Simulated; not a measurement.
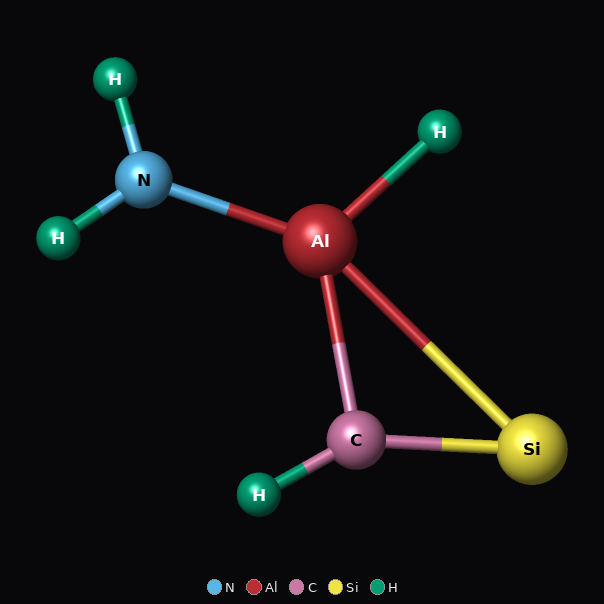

The geometry was computed by an optimisation with PBE0-D4/def2-TZVP. No frequency run is at hand to confirm it as a minimum. Method: RKS PBE0-D4/def2-TZVPP.

Computed properties:

The species is CH4AlNSi.
- HOMO energy (Kohn–Sham orbital): −6.88 eV
- LUMO energy (Kohn–Sham orbital): −2.09 eV
- HOMO–LUMO gap: 4.79 eV
- dispersion correction: −14.6 kJ/mol

The PBE0-D4/def2-TZVPP run behind this (8 atoms in its input) took 3.7 s of wall time on 2 threads of Arm Neoverse V2. The host was shared, and the program was a development build.
